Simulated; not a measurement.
**HfH$_{2}$Cl$_{4}$: molecular dynamics (part 1 of 5)**

System: HfH$_{2}$Cl$_{4}$.
Method: RKS BHLYP/def2-SVP.

It belongs to a series of runs on one base structure; here: dynamics from the highest image of the converged band. Figures and captions count atoms from 1; the log counts them from 0 in places.

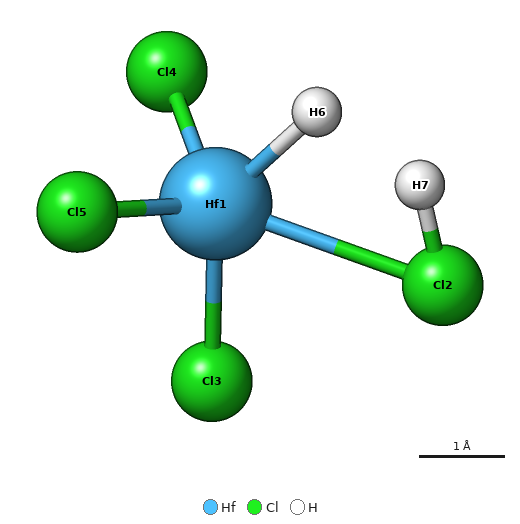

Fig. 1: The starting structure (ball-and-stick view, seen at a tilt; atoms are numbered from 1 in the order of the input). Sticks mark near contacts.

### Summary

- outcome: finished
- mean temperature over the second half: 247 K
- trajectory: 200 steps, 100 fs
- ensemble: nve
- temperature in the input: 300.0 K
- time step: 0.5 fs
- potential energy (last step): −51417.5096 eV
- mean-field energy (last step): −51417.5096 eV
- largest force (length of the vector) (last step): 1.511 eV/Å
- hardware: 4 threads of Arm Neoverse V2, 24 GiB of memory available, shared host
- wall time: 6.7 min (CPU time 25 min)
- peak memory: 0.29 GiB

### Notes

So short a trajectory is not equilibrated.

### Input
```yaml
crystal:
  periodic: [false, false, false]
  atoms:
    - { symbol: Hf, position_ang: [-0.444737, -9.0e-06, -0.206805] }
    - { symbol: Cl, position_ang: [0.009065, -3.8e-05, 2.647747] }
    - { symbol: Cl, position_ang: [1.922463, -1.3e-05, -0.057683] }
    - { symbol: Cl, position_ang: [-1.007721, 1.907219, -1.413927] }
    - { symbol: Cl, position_ang: [-1.007738, -1.907263, -1.413879] }
    - { symbol: H, position_ang: [-1.943063, 1.1e-05, 0.92558] }
    - { symbol: H, position_ang: [-1.259569, 9.3e-05, 2.25967] }
basis:
  gaussian: { orbitals: def2-SVP }
hamiltonian:
  xc: { name: BHLYP }
md:
  timestep: 0.5
  n_steps: 200
  ensemble: nve
  temperature: 300.0
  initial_velocities: maxwell_boltzmann
  seed: 4818
```

Command:
```bash
dft run input.yaml --threads 4 --pin off --max-ram 5120MiB --backend cpu --events-out ev --progress --plain --runs-dir out
```

### Log
```
Engine: dft, aarch64-unknown-linux-gnu
Functional definition: BHLYP
  parameter a = 0.5
  exchange = (1 - a)*b88_x + a*exact_x
  correlation = lyp_c
1142 factors; integrals over basis functions are off by at most 3.9e-4 eV
mean field evaluation 1: about -51415.5283 eV, gradient 2.5e1 eV
mean field evaluation 2: about -51413.6892 eV, gradient 3.8e1 eV
mean field evaluation 4: about -51417.4350 eV, gradient 8.0e-1 eV
mean field evaluation 8: about -51417.5229 eV, gradient 7.2e-2 eV
mean field evaluation 16: about -51417.5229 eV, gradient 2.1e-5 eV
mean field -51417.52291296 eV, -1889.5591150025 hartree, gradient 2.1e-5 eV, S^2 0.000000; 0 other end points of the search recorded, 0 dependent functions left out
the calculation of the forces begins
reference -51417.52313460 eV, -1889.5591231476 hartree; 41, 41 occupied and 73, 73 virtual orbitals, 1142 factors
md step     0: t =     0.00 fs  T =   300.0 K  F+E_penalty+E_count = -51417.52291296 eV  E_kin = 0.193890 eV  conserved = -51417.32902296 eV  (28 SCF iters)
these checks for a lower state are left out or cut short: starts, cluster_reference, orbital_swaps, neighbouring_geometries, increment
1142 factors; integrals over basis functions are off by at most 4.0e-4 eV
mean field -51417.52164232 eV, -1889.5590683072 hartree, gradient 1.3e-5 eV, S^2 0.000000; 0 other end points of the search recorded, 0 dependent functions left out
the calculation of the forces begins
reference -51417.52186389 eV, -1889.5590764500 hartree; 41, 41 occupied and 73, 73 virtual orbitals, 1142 factors
md step     1: t =     0.50 fs  T =   298.0 K  F+E_penalty+E_count = -51417.52164232 eV  E_kin = 0.192622 eV  conserved = -51417.32902061 eV  (33 SCF iters)
[... from here on the SCF iterations and repeated set-up lines of each step are left out, up to the last step ...]
md step     2: t =     1.00 fs  T =   291.4 K  F+E_penalty+E_count = -51417.51728847 eV  E_kin = 0.188306 eV  conserved = -51417.32898285 eV  (33 SCF iters)
md step     3: t =     1.50 fs  T =   280.9 K  F+E_penalty+E_count = -51417.51048474 eV  E_kin = 0.181572 eV  conserved = -51417.32891309 eV  (33 SCF iters)
md step     4: t =     2.00 fs  T =   268.5 K  F+E_penalty+E_count = -51417.50234765 eV  E_kin = 0.173521 eV  conserved = -51417.32882676 eV  (33 SCF iters)
md step     5: t =     2.50 fs  T =   256.1 K  F+E_penalty+E_count = -51417.49423556 eV  E_kin = 0.165488 eV  conserved = -51417.32874742 eV  (33 SCF iters)
md step     6: t =     3.00 fs  T =   245.5 K  F+E_penalty+E_count = -51417.48738629 eV  E_kin = 0.158687 eV  conserved = -51417.32869912 eV  (33 SCF iters)
md step     7: t =     3.50 fs  T =   238.1 K  F+E_penalty+E_count = -51417.48255157 eV  E_kin = 0.153855 eV  conserved = -51417.32869667 eV  (33 SCF iters)
md step     8: t =     4.00 fs  T =   233.7 K  F+E_penalty+E_count = -51417.47977541 eV  E_kin = 0.151037 eV  conserved = -51417.32873835 eV  (33 SCF iters)
md step     9: t =     4.50 fs  T =   231.5 K  F+E_penalty+E_count = -51417.47841785 eV  E_kin = 0.149611 eV  conserved = -51417.32880732 eV  (33 SCF iters)
md step    10: t =     5.00 fs  T =   229.8 K  F+E_penalty+E_count = -51417.47741255 eV  E_kin = 0.148534 eV  conserved = -51417.32887864 eV  (33 SCF iters)
md step    11: t =     5.50 fs  T =   227.0 K  F+E_penalty+E_count = -51417.47564738 eV  E_kin = 0.146718 eV  conserved = -51417.32892960 eV  (33 SCF iters)
md step    12: t =     6.00 fs  T =   221.8 K  F+E_penalty+E_count = -51417.47231648 eV  E_kin = 0.143370 eV  conserved = -51417.32894692 eV  (33 SCF iters)
md step    13: t =     6.50 fs  T =   213.8 K  F+E_penalty+E_count = -51417.46713168 eV  E_kin = 0.138203 eV  conserved = -51417.32892890 eV  (33 SCF iters)
md step    14: t =     7.00 fs  T =   203.4 K  F+E_penalty+E_count = -51417.46035766 eV  E_kin = 0.131475 eV  conserved = -51417.32888286 eV  (33 SCF iters)
md step    15: t =     7.50 fs  T =   191.7 K  F+E_penalty+E_count = -51417.45270331 eV  E_kin = 0.123882 eV  conserved = -51417.32882125 eV  (33 SCF iters)
md step    16: t =     8.00 fs  T =   180.1 K  F+E_penalty+E_count = -51417.44513111 eV  E_kin = 0.116373 eV  conserved = -51417.32875762 eV  (33 SCF iters)
md step    17: t =     8.50 fs  T =   170.1 K  F+E_penalty+E_count = -51417.43864592 eV  E_kin = 0.109942 eV  conserved = -51417.32870358 eV  (29 SCF iters)
md step    18: t =     9.00 fs  T =   163.1 K  F+E_penalty+E_count = -51417.43410604 eV  E_kin = 0.105438 eV  conserved = -51417.32866808 eV  (33 SCF iters)
md step    19: t =     9.50 fs  T =   160.0 K  F+E_penalty+E_count = -51417.43207669 eV  E_kin = 0.103420 eV  conserved = -51417.32865711 eV  (33 SCF iters)
md step    20: t =    10.00 fs  T =   161.0 K  F+E_penalty+E_count = -51417.43273327 eV  E_kin = 0.104060 eV  conserved = -51417.32867320 eV  (33 SCF iters)
md step    21: t =    10.50 fs  T =   165.7 K  F+E_penalty+E_count = -51417.43581775 eV  E_kin = 0.107102 eV  conserved = -51417.32871602 eV  (33 SCF iters)
md step    22: t =    11.00 fs  T =   173.1 K  F+E_penalty+E_count = -51417.44064894 eV  E_kin = 0.111867 eV  conserved = -51417.32878146 eV  (33 SCF iters)
md step    23: t =    11.50 fs  T =   181.5 K  F+E_penalty+E_count = -51417.44619471 eV  E_kin = 0.117334 eV  conserved = -51417.32886104 eV  (33 SCF iters)
md step    24: t =    12.00 fs  T =   189.2 K  F+E_penalty+E_count = -51417.45121485 eV  E_kin = 0.122273 eV  conserved = -51417.32894180 eV  (33 SCF iters)
md step    25: t =    12.50 fs  T =   194.1 K  F+E_penalty+E_count = -51417.45447617 eV  E_kin = 0.125470 eV  conserved = -51417.32900583 eV  (33 SCF iters)
md step    26: t =    13.00 fs  T =   194.9 K  F+E_penalty+E_count = -51417.45502881 eV  E_kin = 0.125994 eV  conserved = -51417.32903489 eV  (33 SCF iters)
md step    27: t =    13.50 fs  T =   191.0 K  F+E_penalty+E_count = -51417.45248880 eV  E_kin = 0.123474 eV  conserved = -51417.32901505 eV  (33 SCF iters)
md step    28: t =    14.00 fs  T =   183.0 K  F+E_penalty+E_count = -51417.44724038 eV  E_kin = 0.118296 eV  conserved = -51417.32894460 eV  (33 SCF iters)
md step    29: t =    14.50 fs  T =   172.7 K  F+E_penalty+E_count = -51417.44044315 eV  E_kin = 0.111604 eV  conserved = -51417.32883956 eV  (33 SCF iters)
md step    30: t =    15.00 fs  T =   162.5 K  F+E_penalty+E_count = -51417.43376556 eV  E_kin = 0.105032 eV  conserved = -51417.32873365 eV  (33 SCF iters)
md step    31: t =    15.50 fs  T =   155.0 K  F+E_penalty+E_count = -51417.42886644 eV  E_kin = 0.100201 eV  conserved = -51417.32866537 eV  (33 SCF iters)
md step    32: t =    16.00 fs  T =   151.8 K  F+E_penalty+E_count = -51417.42680203 eV  E_kin = 0.098140 eV  conserved = -51417.32866236 eV  (33 SCF iters)
md step    33: t =    16.50 fs  T =   153.0 K  F+E_penalty+E_count = -51417.42761236 eV  E_kin = 0.098886 eV  conserved = -51417.32872626 eV  (26 SCF iters)
md step    34: t =    17.00 fs  T =   157.0 K  F+E_penalty+E_count = -51417.43029723 eV  E_kin = 0.101465 eV  conserved = -51417.32883203 eV  (26 SCF iters)
md step    35: t =    17.50 fs  T =   161.3 K  F+E_penalty+E_count = -51417.43319773 eV  E_kin = 0.104257 eV  conserved = -51417.32894024 eV  (26 SCF iters)
md step    36: t =    18.00 fs  T =   163.4 K  F+E_penalty+E_count = -51417.43460022 eV  E_kin = 0.105586 eV  conserved = -51417.32901466 eV  (29 SCF iters)
md step    37: t =    18.50 fs  T =   161.3 K  F+E_penalty+E_count = -51417.43329816 eV  E_kin = 0.104262 eV  conserved = -51417.32903600 eV  (33 SCF iters)
md step    38: t =    19.00 fs  T =   154.6 K  F+E_penalty+E_count = -51417.42890961 eV  E_kin = 0.099907 eV  conserved = -51417.32900300 eV  (33 SCF iters)
md step    39: t =    19.50 fs  T =   143.9 K  F+E_penalty+E_count = -51417.42190333 eV  E_kin = 0.092973 eV  conserved = -51417.32893000 eV  (33 SCF iters)
md step    40: t =    20.00 fs  T =   130.8 K  F+E_penalty+E_count = -51417.41339093 eV  E_kin = 0.084553 eV  conserved = -51417.32883779 eV  (33 SCF iters)
md step    41: t =    20.50 fs  T =   117.7 K  F+E_penalty+E_count = -51417.40480550 eV  E_kin = 0.076058 eV  conserved = -51417.32874742 eV  (33 SCF iters)
md step    42: t =    21.00 fs  T =   106.6 K  F+E_penalty+E_count = -51417.39756700 eV  E_kin = 0.068891 eV  conserved = -51417.32867614 eV  (33 SCF iters)
md step    43: t =    21.50 fs  T =    99.3 K  F+E_penalty+E_count = -51417.39280075 eV  E_kin = 0.064164 eV  conserved = -51417.32863640 eV  (33 SCF iters)
md step    44: t =    22.00 fs  T =    96.7 K  F+E_penalty+E_count = -51417.39113646 eV  E_kin = 0.062502 eV  conserved = -51417.32863463 eV  (33 SCF iters)
md step    45: t =    22.50 fs  T =    98.9 K  F+E_penalty+E_count = -51417.39260115 eV  E_kin = 0.063930 eV  conserved = -51417.32867156 eV  (33 SCF iters)
md step    46: t =    23.00 fs  T =   105.0 K  F+E_penalty+E_count = -51417.39660961 eV  E_kin = 0.067868 eV  conserved = -51417.32874174 eV  (33 SCF iters)
md step    47: t =    23.50 fs  T =   113.3 K  F+E_penalty+E_count = -51417.40206033 eV  E_kin = 0.073228 eV  conserved = -51417.32883206 eV  (33 SCF iters)
md step    48: t =    24.00 fs  T =   121.7 K  F+E_penalty+E_count = -51417.40754866 eV  E_kin = 0.078626 eV  conserved = -51417.32892261 eV  (33 SCF iters)
md step    49: t =    24.50 fs  T =   128.0 K  F+E_penalty+E_count = -51417.41169010 eV  E_kin = 0.082702 eV  conserved = -51417.32898815 eV  (33 SCF iters)
md step    50: t =    25.00 fs  T =   130.8 K  F+E_penalty+E_count = -51417.41351686 eV  E_kin = 0.084513 eV  conserved = -51417.32900406 eV  (33 SCF iters)
md step    51: t =    25.50 fs  T =   129.8 K  F+E_penalty+E_count = -51417.41285222 eV  E_kin = 0.083896 eV  conserved = -51417.32895604 eV  (33 SCF iters)
md step    52: t =    26.00 fs  T =   126.4 K  F+E_penalty+E_count = -51417.41051279 eV  E_kin = 0.081662 eV  conserved = -51417.32885069 eV  (33 SCF iters)
md step    53: t =    26.50 fs  T =   123.0 K  F+E_penalty+E_count = -51417.40818421 eV  E_kin = 0.079464 eV  conserved = -51417.32872026 eV  (33 SCF iters)
md step    54: t =    27.00 fs  T =   122.7 K  F+E_penalty+E_count = -51417.40791010 eV  E_kin = 0.079295 eV  conserved = -51417.32861461 eV  (29 SCF iters)
md step    55: t =    27.50 fs  T =   128.0 K  F+E_penalty+E_count = -51417.41132669 eV  E_kin = 0.082747 eV  conserved = -51417.32857988 eV  (33 SCF iters)
md step    56: t =    28.00 fs  T =   139.8 K  F+E_penalty+E_count = -51417.41896558 eV  E_kin = 0.090331 eV  conserved = -51417.32863460 eV  (33 SCF iters)
md step    57: t =    28.50 fs  T =   156.6 K  F+E_penalty+E_count = -51417.42997802 eV  E_kin = 0.101219 eV  conserved = -51417.32875897 eV  (33 SCF iters)
md step    58: t =    29.00 fs  T =   175.7 K  F+E_penalty+E_count = -51417.44243585 eV  E_kin = 0.113530 eV  conserved = -51417.32890540 eV  (33 SCF iters)
md step    59: t =    29.50 fs  T =   193.5 K  F+E_penalty+E_count = -51417.45405471 eV  E_kin = 0.125032 eV  conserved = -51417.32902259 eV  (33 SCF iters)
md step    60: t =    30.00 fs  T =   207.2 K  F+E_penalty+E_count = -51417.46298357 eV  E_kin = 0.133906 eV  conserved = -51417.32907716 eV  (33 SCF iters)
md step    61: t =    30.50 fs  T =   215.5 K  F+E_penalty+E_count = -51417.46833186 eV  E_kin = 0.139270 eV  conserved = -51417.32906216 eV  (33 SCF iters)
md step    62: t =    31.00 fs  T =   218.6 K  F+E_penalty+E_count = -51417.47029594 eV  E_kin = 0.141303 eV  conserved = -51417.32899263 eV  (33 SCF iters)
md step    63: t =    31.50 fs  T =   218.2 K  F+E_penalty+E_count = -51417.46994182 eV  E_kin = 0.141047 eV  conserved = -51417.32889487 eV  (33 SCF iters)
md step    64: t =    32.00 fs  T =   216.6 K  F+E_penalty+E_count = -51417.46880036 eV  E_kin = 0.140004 eV  conserved = -51417.32879649 eV  (33 SCF iters)
md step    65: t =    32.50 fs  T =   216.2 K  F+E_penalty+E_count = -51417.46842915 eV  E_kin = 0.139709 eV  conserved = -51417.32872056 eV  (33 SCF iters)
md step    66: t =    33.00 fs  T =   218.7 K  F+E_penalty+E_count = -51417.47004087 eV  E_kin = 0.141359 eV  conserved = -51417.32868218 eV  (33 SCF iters)
md step    67: t =    33.50 fs  T =   225.2 K  F+E_penalty+E_count = -51417.47424862 eV  E_kin = 0.145559 eV  conserved = -51417.32868950 eV  (33 SCF iters)
md step    68: t =    34.00 fs  T =   235.5 K  F+E_penalty+E_count = -51417.48093705 eV  E_kin = 0.152195 eV  conserved = -51417.32874209 eV  (33 SCF iters)
md step    69: t =    34.50 fs  T =   248.2 K  F+E_penalty+E_count = -51417.48926927 eV  E_kin = 0.160438 eV  conserved = -51417.32883137 eV  (33 SCF iters)
md step    70: t =    35.00 fs  T =   261.3 K  F+E_penalty+E_count = -51417.49783247 eV  E_kin = 0.168893 eV  conserved = -51417.32893971 eV  (33 SCF iters)
md step    71: t =    35.50 fs  T =   272.1 K  F+E_penalty+E_count = -51417.50492907 eV  E_kin = 0.175888 eV  conserved = -51417.32904062 eV  (33 SCF iters)
md step    72: t =    36.00 fs  T =   278.3 K  F+E_penalty+E_count = -51417.50899973 eV  E_kin = 0.179897 eV  conserved = -51417.32910317 eV  (29 SCF iters)
md step    73: t =    36.50 fs  T =   278.5 K  F+E_penalty+E_count = -51417.50911114 eV  E_kin = 0.180012 eV  conserved = -51417.32909962 eV  (33 SCF iters)
md step    74: t =    37.00 fs  T =   272.9 K  F+E_penalty+E_count = -51417.50537362 eV  E_kin = 0.176355 eV  conserved = -51417.32901889 eV  (33 SCF iters)
md step    75: t =    37.50 fs  T =   263.4 K  F+E_penalty+E_count = -51417.49908983 eV  E_kin = 0.170212 eV  conserved = -51417.32887817 eV  (33 SCF iters)
md step    76: t =    38.00 fs  T =   253.3 K  F+E_penalty+E_count = -51417.49246472 eV  E_kin = 0.163739 eV  conserved = -51417.32872528 eV  (33 SCF iters)
md step    77: t =    38.50 fs  T =   246.4 K  F+E_penalty+E_count = -51417.48786617 eV  E_kin = 0.159245 eV  conserved = -51417.32862133 eV  (33 SCF iters)
md step    78: t =    39.00 fs  T =   244.9 K  F+E_penalty+E_count = -51417.48689392 eV  E_kin = 0.158282 eV  conserved = -51417.32861166 eV  (33 SCF iters)
md step    79: t =    39.50 fs  T =   249.1 K  F+E_penalty+E_count = -51417.48969830 eV  E_kin = 0.160998 eV  conserved = -51417.32870022 eV  (33 SCF iters)
md step    80: t =    40.00 fs  T =   257.0 K  F+E_penalty+E_count = -51417.49492231 eV  E_kin = 0.166076 eV  conserved = -51417.32884675 eV  (33 SCF iters)
md step    81: t =    40.50 fs  T =   265.1 K  F+E_penalty+E_count = -51417.50030546 eV  E_kin = 0.171315 eV  conserved = -51417.32899017 eV  (33 SCF iters)
md step    82: t =    41.00 fs  T =   270.1 K  F+E_penalty+E_count = -51417.50361806 eV  E_kin = 0.174540 eV  conserved = -51417.32907789 eV  (33 SCF iters)
md step    83: t =    41.50 fs  T =   269.8 K  F+E_penalty+E_count = -51417.50347240 eV  E_kin = 0.174386 eV  conserved = -51417.32908645 eV  (33 SCF iters)
md step    84: t =    42.00 fs  T =   264.1 K  F+E_penalty+E_count = -51417.49970162 eV  E_kin = 0.170678 eV  conserved = -51417.32902330 eV  (33 SCF iters)
md step    85: t =    42.50 fs  T =   254.3 K  F+E_penalty+E_count = -51417.49326642 eV  E_kin = 0.164351 eV  conserved = -51417.32891569 eV  (33 SCF iters)
md step    86: t =    43.00 fs  T =   243.0 K  F+E_penalty+E_count = -51417.48584423 eV  E_kin = 0.157047 eV  conserved = -51417.32879711 eV  (33 SCF iters)
md step    87: t =    43.50 fs  T =   233.0 K  F+E_penalty+E_count = -51417.47930519 eV  E_kin = 0.150608 eV  conserved = -51417.32869744 eV  (33 SCF iters)
md step    88: t =    44.00 fs  T =   226.8 K  F+E_penalty+E_count = -51417.47523327 eV  E_kin = 0.146595 eV  conserved = -51417.32863803 eV  (33 SCF iters)
md step    89: t =    44.50 fs  T =   225.8 K  F+E_penalty+E_count = -51417.47457687 eV  E_kin = 0.145946 eV  conserved = -51417.32863049 eV  (33 SCF iters)
md step    90: t =    45.00 fs  T =   230.2 K  F+E_penalty+E_count = -51417.47745776 eV  E_kin = 0.148782 eV  conserved = -51417.32867621 eV  (28 SCF iters)
md step    91: t =    45.50 fs  T =   238.9 K  F+E_penalty+E_count = -51417.48314484 eV  E_kin = 0.154378 eV  conserved = -51417.32876714 eV  (33 SCF iters)
md step    92: t =    46.00 fs  T =   249.6 K  F+E_penalty+E_count = -51417.49019085 eV  E_kin = 0.161306 eV  conserved = -51417.32888502 eV  (33 SCF iters)
md step    93: t =    46.50 fs  T =   259.5 K  F+E_penalty+E_count = -51417.49673365 eV  E_kin = 0.167732 eV  conserved = -51417.32900214 eV  (33 SCF iters)
md step    94: t =    47.00 fs  T =   265.9 K  F+E_penalty+E_count = -51417.50094333 eV  E_kin = 0.171858 eV  conserved = -51417.32908517 eV  (33 SCF iters)
md step    95: t =    47.50 fs  T =   266.8 K  F+E_penalty+E_count = -51417.50154969 eV  E_kin = 0.172446 eV  conserved = -51417.32910322 eV  (33 SCF iters)
md step    96: t =    48.00 fs  T =   261.9 K  F+E_penalty+E_count = -51417.49831404 eV  E_kin = 0.169273 eV  conserved = -51417.32904111 eV  (33 SCF iters)
md step    97: t =    48.50 fs  T =   252.7 K  F+E_penalty+E_count = -51417.49224350 eV  E_kin = 0.163331 eV  conserved = -51417.32891230 eV  (33 SCF iters)
md step    98: t =    49.00 fs  T =   242.3 K  F+E_penalty+E_count = -51417.48536136 eV  E_kin = 0.156600 eV  conserved = -51417.32876181 eV  (33 SCF iters)
md step    99: t =    49.50 fs  T =   234.2 K  F+E_penalty+E_count = -51417.48000137 eV  E_kin = 0.151350 eV  conserved = -51417.32865186 eV  (33 SCF iters)
md step   100: t =    50.00 fs  T =   230.9 K  F+E_penalty+E_count = -51417.47785690 eV  E_kin = 0.149225 eV  conserved = -51417.32863189 eV  (33 SCF iters)
md step   101: t =    50.50 fs  T =   232.9 K  F+E_penalty+E_count = -51417.47923112 eV  E_kin = 0.150519 eV  conserved = -51417.32871200 eV  (33 SCF iters)
md step   102: t =    51.00 fs  T =   238.3 K  F+E_penalty+E_count = -51417.48288942 eV  E_kin = 0.154034 eV  conserved = -51417.32885587 eV  (33 SCF iters)
md step   103: t =    51.50 fs  T =   243.8 K  F+E_penalty+E_count = -51417.48660162 eV  E_kin = 0.157599 eV  conserved = -51417.32900242 eV  (33 SCF iters)
md step   104: t =    52.00 fs  T =   246.0 K  F+E_penalty+E_count = -51417.48806930 eV  E_kin = 0.158973 eV  conserved = -51417.32909677 eV  (33 SCF iters)
md step   105: t =    52.50 fs  T =   242.4 K  F+E_penalty+E_count = -51417.48577477 eV  E_kin = 0.156663 eV  conserved = -51417.32911212 eV  (33 SCF iters)
md step   106: t =    53.00 fs  T =   232.7 K  F+E_penalty+E_count = -51417.47941555 eV  E_kin = 0.150362 eV  conserved = -51417.32905311 eV  (33 SCF iters)
md step   107: t =    53.50 fs  T =   218.0 K  F+E_penalty+E_count = -51417.46985757 eV  E_kin = 0.140912 eV  conserved = -51417.32894569 eV  (29 SCF iters)
md step   108: t =    54.00 fs  T =   201.0 K  F+E_penalty+E_count = -51417.45874820 eV  E_kin = 0.129925 eV  conserved = -51417.32882334 eV  (33 SCF iters)
md step   109: t =    54.50 fs  T =   184.6 K  F+E_penalty+E_count = -51417.44799600 eV  E_kin = 0.119280 eV  conserved = -51417.32871649 eV  (33 SCF iters)
md step   110: t =    55.00 fs  T =   171.2 K  F+E_penalty+E_count = -51417.43928378 eV  E_kin = 0.110636 eV  conserved = -51417.32864747 eV  (33 SCF iters)
```
